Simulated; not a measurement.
# Ag(100) / 4.5 Å / 2 layers Au(100) / 5.5 Å / Ag(100) under bias

Does scattering inside the middle film matter for Ag(100) / 4.5 Å / 2 layers Au(100) / 5.5 Å / Ag(100)?

Program: an electronic-structure code. Level of theory: plane-wave DFT, PBE, PAW files; density and current solved under bias between two reservoirs (Landauer), atoms on ideal sites; PAW set soft_1. Results are calculated unless marked as measured.

### 1. The structure

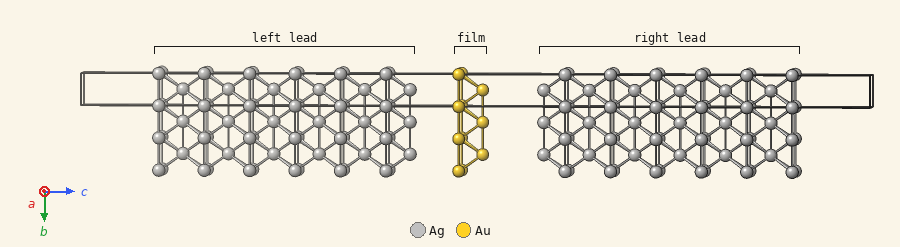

Start, viewed from the side, with the c axis across the page; silver light grey, gold yellow. 1×3×1 cells are drawn. Some periodic images of atoms are drawn too.

The cell holds 26 atoms: 24 Ag and 2 Au. Cell: a = 2.889 Å, b = 2.889 Å, c = 70.979 Å, α = 90.0°, β = 90.0°, γ = 90.0°. It derives from Ag and Au. Regions: left lead, 12 atoms (12 Ag); right lead, 12 atoms (12 Ag); film, 2 atoms (2 Au). Vacuum lies along c.

### 2. With a voltage probe of 50 meV

The density is solved on a 7×7 mesh with one point along the slab's normal, since vacuum closes the cell; the transmission takes a finer 12×12 mesh, because tunnelling weighs small parts of the zone. The current is taken at 300 K, and the energy step of 0.036 eV resolves that Fermi function; the density is filled with the wider smearing of 0.1 eV, which the coarser mesh needs. The outer part of each lead acts as a reservoir. The middle film gets a voltage probe: a level width of 0.05 eV and a Fermi level of its own, at which no net current enters it.

input.yaml reads:

```yaml
crystal:
  lattice:
    - [2.8893797293, 0.0, 0.0]
    - [0.0, 2.8893797293, 0.0]
    - [0.0, 0.0, 70.9793981859]
  atoms:
    - { symbol: Ag, position: [0.0, 0.0, 0.0986201656] }
    - { symbol: Ag, position: [0.5, 0.5, 0.1274045742] }
    - { symbol: Ag, position: [0.0, 0.0, 0.1561889828] }
    - { symbol: Ag, position: [0.5, 0.5, 0.1849733914] }
    - { symbol: Ag, position: [0.0, 0.0, 0.2137578] }
    - { symbol: Ag, position: [0.5, 0.5, 0.2425422086] }
    - { symbol: Ag, position: [0.0, 0.0, 0.2713266172] }
    - { symbol: Ag, position: [0.5, 0.5, 0.3001110258] }
    - { symbol: Ag, position: [0.0, 0.0, 0.3288954344] }
    - { symbol: Ag, position: [0.5, 0.5, 0.357679843] }
    - { symbol: Ag, position: [0.0, 0.0, 0.3864642516] }
    - { symbol: Ag, position: [0.5, 0.5, 0.4152486602] }
    - { symbol: Au, position: [0.0, 0.0, 0.4786473381] }
    - { symbol: Au, position: [0.5, 0.5, 0.5072640668] }
    - { symbol: Ag, position: [0.5, 0.5, 0.5847513398] }
    - { symbol: Ag, position: [0.0, 0.0, 0.6135357484] }
    - { symbol: Ag, position: [0.5, 0.5, 0.642320157] }
    - { symbol: Ag, position: [0.0, 0.0, 0.6711045656] }
    - { symbol: Ag, position: [0.5, 0.5, 0.6998889742] }
    - { symbol: Ag, position: [0.0, 0.0, 0.7286733828] }
    - { symbol: Ag, position: [0.5, 0.5, 0.7574577914] }
    - { symbol: Ag, position: [0.0, 0.0, 0.7862422] }
    - { symbol: Ag, position: [0.5, 0.5, 0.8150266086] }
    - { symbol: Ag, position: [0.0, 0.0, 0.8438110172] }
    - { symbol: Ag, position: [0.5, 0.5, 0.8725954258] }
    - { symbol: Ag, position: [0.0, 0.0, 0.9013798344] }
kpoints:
  mp_grid: { grid: [7, 7, 1] }
hamiltonian:
  xc: pbe
  pseudopotentials: { kind: paw, paw: { folder: soft_1 } }
scf:
  occupations: { method: fermi_dirac, width: 0.1 }
  max_iter: 80
output:
  current_voltage:
    leads: [[5, 7], [19, 21]]
    bias: [0.5]
    kmesh: [12, 12]
    de: 0.036
    electrode_ends: [11, 14]
    voltage_probe: { sites: [12, 13], broadening: 0.05 }
  write_potential: true
  write_density: true
  volumetric_format: npy
```

Run with:

```bash
$ dft run input.yaml --threads 4 --pin off --max-ram 15360MiB --backend cpu --events-out ev --progress --plain --runs-dir out
```

Numbers of over 12 decimals in the logs are rounded to 6 here.

What it wrote:

```text
Engine: dft, aarch64-unknown-linux-gnu
Pseudopotentials: kind: paw
Pseudopotential: Ag, paw, valence charge 19, recommended cutoff 420 eV (normal), soft_1/Ag.paw
Pseudopotential: Au, paw, valence charge 19, recommended cutoff 420 eV (normal), soft_1/Au.paw
Functional definition: PBE
  parameter kappa = 0.804
  parameter beta = 0.066725
  exchange = pbe_x(kappa = kappa, mu = beta*pi^2/3)
  correlation = pbe_c(beta = beta)
Crystal: 26 atoms, lattice volume = 592.573 Å³
Basis set: ecut = 420 eV, 11505 PW (Γ)
Bands: 297, of which v1, the nominal top of the filled ones, is band 247 counted from 1 (246 counted from 0)
Symmetry: 8 space group operations
Space group: P4mm (ITA 99), of the structure as read, at distance tolerance 8.4e-5 Å
k-points: 10 of 49
Non-local potential: Ag, projectors of the file, l = 0: 3, l = 1: 2, l = 2: 2, l = 3: 1
Non-local potential: Au, projectors of the file, l = 0: 3, l = 1: 2, l = 2: 2, l = 3: 1
PAW form: soft (Blöchl's): semilocal exchange-correlation on the pseudo side does not see the compensation charge
PAW one-centre angular grid: Ag, 590 points (default); XC on 64 Gauss nodes
PAW one-centre angular grid: Au, 590 points (default); XC on 64 Gauss nodes
Initial wavefunctions: pseudopotential atomic-orbital guess
Functional: x = pbe(κ = 0.804, μ = 0.219515), c = pbe(β = 0.066725)
SCF iter   1: F=—  HF=-208480.709265 eV  |F-HF|=—  |Δ(HF+E_count)|=         —  Δρ=5.81e-2  dr2=2.21e1  ethr=3.10e-3  ⟨swp⟩=5.3  Hψ=9595  notcnv=0  defer=187
preconditioner: auto → LDOS  [metal: Δε(μ)=0.086 eV  Ē_g=9.708 eV  σ=0.100 eV  W_gap=0.21  n_scr=198 (ndim 8)  ℏωp=25.8 eV  f_vac=0.229  D(μ)=6.73/eV (n_scr^D=32)  β→1.0]
SCF iter   2: F=—  HF=-208485.666804 eV  |F-HF|=—  |Δ(HF+E_count)|=    4.96e0  Δρ=8.37e-2  dr2=3.42e1  ethr=3.10e-3  ⟨swp⟩=2.7  Hψ=6353  notcnv=0  defer=343
SCF iter   3: F=—  HF=-208475.005241 eV  |F-HF|=—  |Δ(HF+E_count)|=    1.07e1  Δρ=1.44e-2  dr2=8.69e-1  ethr=3.10e-3  ⟨swp⟩=2.5  Hψ=5379  notcnv=0  defer=346
SCF iter   4: F=—  HF=-208474.789132 eV  |F-HF|=—  |Δ(HF+E_count)|=   2.16e-1  Δρ=2.16e-3  dr2=5.74e-2  ethr=1.76e-4  ⟨swp⟩=2.0  Hψ=5624  notcnv=0  defer=344
SCF iter   5: F=—  HF=-208474.779626 eV  |F-HF|=—  |Δ(HF+E_count)|=   9.51e-3  Δρ=6.17e-4  dr2=1.86e-3  ethr=1.16e-5  ⟨swp⟩=2.9  Hψ=5401  notcnv=0  defer=344
SCF iter   6: F=—  HF=-208474.781040 eV  |F-HF|=—  |Δ(HF+E_count)|=   1.41e-3  Δρ=2.07e-4  dr2=3.78e-4  ethr=3.76e-7  ⟨swp⟩=3.0  Hψ=5996  notcnv=0  defer=344
SCF iter   7: F=—  HF=-208474.780984 eV  |F-HF|=—  |Δ(HF+E_count)|=   5.56e-5  Δρ=6.91e-5  dr2=4.24e-5  ethr=7.66e-8  ⟨swp⟩=2.9  Hψ=5637  notcnv=0  defer=344
SCF iter   8: F=—  HF=-208474.780621 eV  |F-HF|=—  |Δ(HF+E_count)|=   3.64e-4  Δρ=1.90e-5  dr2=2.85e-6  ethr=8.57e-9  ⟨swp⟩=2.5  Hψ=5120  notcnv=0  defer=344
SCF iter   9: F=—  HF=-208474.780623 eV  |F-HF|=—  |Δ(HF+E_count)|=   1.92e-6  Δρ=1.09e-5  dr2=8.44e-7  ethr=5.77e-10  ⟨swp⟩=2.4  Hψ=4135  notcnv=0  defer=344
SCF iter  10: F=-208474.780622 eV  HF=-208474.780622 eV  |F-HF|=1.22e-8  |Δ(HF+E_count)|=   1.50e-7  Δρ=3.40e-6  dr2=7.72e-8  ethr=2.02e-11  ⟨swp⟩=12.1  Hψ=15808  notcnv=0
SCF 1 converged in 10 iterations: F = -208474.780622 eV  dr2 = 7.72e-8
  greatest PAW one-centre occupation: 1.001 electrons in one spin orbital (limit 2), on the Ag atom at site 16 (counted from 0), in its partial waves of l = 0
bias +0 V, iteration  1: dr2 5.08e-2 eV, mean Fermi level 11.9783 eV
bias +0 V, iteration  2: dr2 7.36e-3 eV, mean Fermi level 11.9745 eV
bias +0 V, iteration  3: dr2 8.00e-4 eV, mean Fermi level 11.9766 eV
bias +0 V, iteration  4: dr2 7.99e-5 eV, mean Fermi level 11.9772 eV
bias +0 V, iteration  5: dr2 2.29e-6 eV, mean Fermi level 11.9776 eV
bias +0 V, iteration  6: dr2 1.12e-7 eV, mean Fermi level 11.9777 eV
bias +0 V, iteration  7: dr2 1.48e-8 eV, mean Fermi level 11.9777 eV
transmission: 120 of 1176 steps passed
transmission: 238 of 1176 steps passed
[...]
transmission: 1176 of 1176 steps passed
bias +0.5 V, iteration  1: dr2 4.17e1 eV, mean Fermi level 11.9660 eV
bias +0.5 V, iteration  2: dr2 6.87e0 eV, mean Fermi level 11.9603 eV
bias +0.5 V, iteration  3: dr2 2.19e-2 eV, mean Fermi level 11.9611 eV
bias +0.5 V, iteration  4: dr2 1.13e-3 eV, mean Fermi level 11.9603 eV
bias +0.5 V, iteration  5: dr2 1.78e-4 eV, mean Fermi level 11.9606 eV
bias +0.5 V, iteration  6: dr2 1.40e-5 eV, mean Fermi level 11.9607 eV
bias +0.5 V, iteration  7: dr2 8.52e-7 eV, mean Fermi level 11.9607 eV
bias +0.5 V, iteration  8: dr2 9.00e-8 eV, mean Fermi level 11.9608 eV
transmission: 118 of 1176 steps passed
transmission: 236 of 1176 steps passed
[...]
transmission: 1176 of 1176 steps passed
bias +0.5 V, iteration  1: dr2 1.08e-4 eV, mean Fermi level 11.9605 eV
bias +0.5 V, iteration  2: dr2 2.77e-5 eV, mean Fermi level 11.9605 eV
bias +0.5 V, iteration  3: dr2 8.31e-8 eV, mean Fermi level 11.9605 eV
transmission: 118 of 1176 steps passed
transmission: 236 of 1176 steps passed
[...]
transmission: 1176 of 1176 steps passed
bias +0.5 V, iteration  1: dr2 2.88e-5 eV, mean Fermi level 11.9606 eV
bias +0.5 V, iteration  2: dr2 4.04e-6 eV, mean Fermi level 11.9606 eV
bias +0.5 V, iteration  3: dr2 1.27e-8 eV, mean Fermi level 11.9606 eV
transmission: 118 of 1176 steps passed
transmission: 236 of 1176 steps passed
[...]
transmission: 1176 of 1176 steps passed
WARN: The output density's exchange-correlation potential varies sharply where the density is thin. Do not read a vacuum level from v_tot or v_xc, or from such a field of the output density. On a cell that repeats whose density bears no net charge and no dipole along the vacuum's axis use v_es (v_loc + v_h of the components); under efield.dipole_correction with no amplitude use v_es + v_field, which holds any externa [...]
SCF converged after 10 iterations
Free energy (F): -208474.780622 eV
Harris-Foulkes:  -208474.780622 eV  (|F-HF|=1.22e-8)
Internal energy: -208474.580304 eV  (E = F + TS)
E sigma→0 (E₀):  -208474.680463 eV
Entropy (-TS):   -0.200318 eV (-7.705 meV/atom)
Fermi energy:    11.965964 eV
--- Per-component energies (eV) ---
  E_band       = -8769.773492
  E_kinetic    = 12383.051577
  E_local      = -688847.111653  (includes V_loc(G=0)·N_el)
  E_nonlocal   = 958.814041
  E_hartree    = 342443.743011
  E_xc         = -4245.221042
  E_vxc        = -5350.604879  (∫ρ·V_xc dr)
  E_paw        = -114396.055329  (= ΣΔE_a)
  E_vpaw       = -12801.519007  (= ΣTr[D̂ρ^β])
  E_aug_tail   = 0.012292  (compensation charges beyond the density's cutoff)
  E_ewald      = 243228.186800
  E_smearing   = -0.200318  (= −TS)
  E_closure    = 0.000000  (closes the sum)
  Σ components = -208474.780622   (vs F -208474.780622, Δ=0.00e0)
--- Band table (eV; the first three rows and the last of 10) ---
  k-point 0: bands = [... 243 lower, 9.1775, 9.1775, 9.2941, 9.3056, 9.8452, 10.0498, 10.2458, 10.3326, ... 46 higher]
  k-point 1: bands = [... 243 lower, 9.3611, 9.3629, 9.5309, 9.8668, 10.1103, 10.1327, 10.2680, 10.4283, ... 46 higher]
  k-point 2: bands = [... 243 lower, 9.5772, 9.6908, 10.0160, 10.4167, 10.4241, 10.4282, 11.3397, 11.3735, ... 46 higher]
  k-point 9: bands = [... 243 lower, 14.2127, 14.2152, 14.6331, 14.6367, 14.8330, 14.8390, 15.2320, 15.2366, ... 46 higher]
--- Current–voltage curve ---
  leads      : [5, 7] from 7.00 to 29.47 and [19, 21] from 41.51 to 63.98 Å, reservoirs outside 21.30 and 49.68
  electrodes : end at 29.47 and 41.51 Å
  density    : 310 bands, filled at a thermal energy of 1.000e-1 eV; current at 300 K
  bias (V)   current (A)   every other point   every other energy   edges, levels   drop (V)   electrons moved   misfit (meV)   iterations
        +0      0.0000e0            0.0000e0             0.0000e0        0.0000e0     +0.000            0.00e0           91.3   7
      +0.5     5.3270e-7           3.6179e-7            5.3319e-7      1.8046e-12     +0.492           7.07e-3           91.6   14
  At 0 V the conductance is 8.6935e-7 S, 1.0413e13 S/m².
```

Wall time 10 min (4 threads of Arm Neoverse V1, shared host); peak memory 4.2 GiB; 37 min of CPU time.

Reading the cycles: dr2 is the Hartree energy of the density residual (eV), the measure of convergence; HF is the Harris–Foulkes estimate of the energy, which meets the free energy F at convergence.

Numbers from this step:

| Property | Result |
| --- | --- |
| free energy | -208474.7806 eV |
| energy at zero smearing | -208474.6805 eV |
| Fermi energy | 11.97 eV |
| conductance at 0 V | 1.04e13 S/m² |
| conductance at 0 V per cell | 0.01122 G₀ |
| current at 0.5 V | 5.33e-7 A |
| voltage drop at 0.5 V | 0.4916 V |
| cell area | 8.349 Å² |
| I/V at the lowest positive bias, per cell | 0.01375 G₀ |

Cell area 8.349 Å². Table of current through one cell, I by bias:

| bias (V) | current through one cell, I (μA) |
| --- | --- |
| 0.000 | 0 |
| 0.500 | 0.533 |

Curves for up to five of the biases; the window between the two Fermi levels is ±V/2. Table of transmission per spin, zone mean by energy, zero at the mean Fermi level; read off at these points:

| energy (eV) | 0 V | 0.5 V |
| --- | --- | --- |
| -0.540 | - | 0.00555 |
| -0.432 | - | 0.00977 |
| -0.288 | 0.00787 | 0.0124 |
| -0.180 | 0.00483 | 0.0136 |
| -0.072 | 0.00478 | 0.00713 |
| 0.000 | 0.00635 | 0.00553 |
| 0.072 | 0.0105 | 0.00528 |
| 0.108 | 0.0118 | 0.00558 |
| 0.180 | 0.0105 | 0.00750 |
| 0.288 | 0.00964 | 0.0136 |
| 0.432 | - | 0.0119 |
| 0.540 | - | 0.0116 |

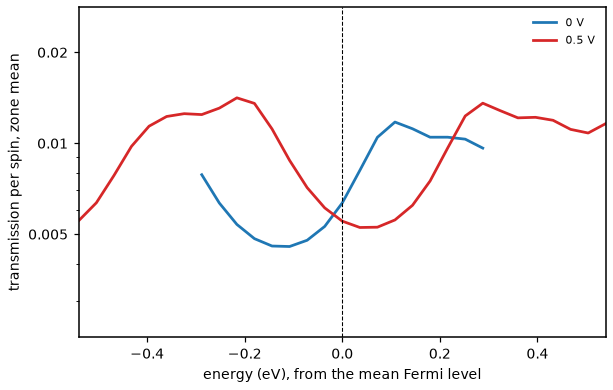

Transmission per spin, zone mean, plotted against energy.

Open channels of the leads at 0 V, zone mean against energy, zero at the Fermi level:

| energy (eV) | channels left | channels right |
| --- | --- | --- |
| -0.288 | 0.868 | 0.868 |
| -0.252 | 0.924 | 0.924 |
| -0.216 | 0.924 | 0.924 |
| -0.180 | 0.924 | 0.924 |
| -0.144 | 0.924 | 0.924 |
| -0.108 | 0.924 | 0.924 |
| -0.072 | 0.924 | 0.924 |
| -0.036 | 0.868 | 0.868 |
| 0.000 | 0.896 | 0.896 |
| 0.036 | 0.896 | 0.896 |
| 0.072 | 0.896 | 0.896 |
| 0.108 | 0.896 | 0.896 |
| 0.144 | 0.951 | 0.951 |
| 0.180 | 0.951 | 0.951 |
| 0.216 | 0.951 | 0.951 |
| 0.252 | 0.951 | 0.951 |
| 0.288 | 0.951 | 0.951 |

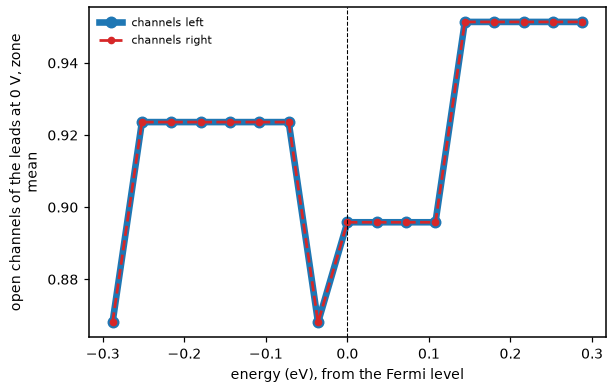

Open channels of the leads at 0 V, zone mean against energy.

Table of Hartree potential energy less that at 0 V, planar mean, 0.5 V by z:

| z (Å) | Hartree potential energy less that at 0 V, planar mean, 0.5 V (eV) |
| --- | --- |
| 0 | -0.016 |
| 5 | 0.207 |
| 10 | 0.231 |
| 15 | 0.231 |
| 20 | 0.229 |
| 25 | 0.230 |
| 30 | 0.230 |
| 35 | 0.168 |
| 40 | -0.213 |
| 45 | -0.263 |
| 50 | -0.262 |
| 55 | -0.266 |
| 60 | -0.267 |
| 65 | -0.266 |
| 70 | -0.0611 |

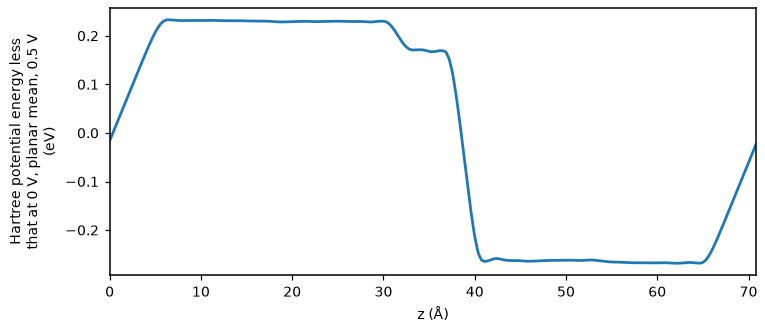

Hartree potential energy less that at 0 V, planar mean, 0.5 V, plotted against z.

The biased cycles converged, and the potential of a lead differs from one period to the next by at most 92 meV, more than the few hundredths of an eV wanted.

By hand: at 0.5 V the transmission averages 0.00815 per spin between −V/2 and V/2, so I ≈ G0 T V = 7.748×10⁻⁵ S × 0.00815 × 0.5 V = 3.2e-7 A, against 5.3e-7 A from the program's sum. The listed transmission is the coherent part alone; the rest of the current passes by way of the voltage probe.

(Part 1 of 2 ends here.)

[Logs are printed without paths, hosts, clocks, repeated set-up lines and the standing remarks that a program may print on its own settings, such as how far it seeks lower states.]

[Hosts, paths, dates, database ids (printed as entryN), source tags and the programs' standing remarks are cut or masked in the printed files.]
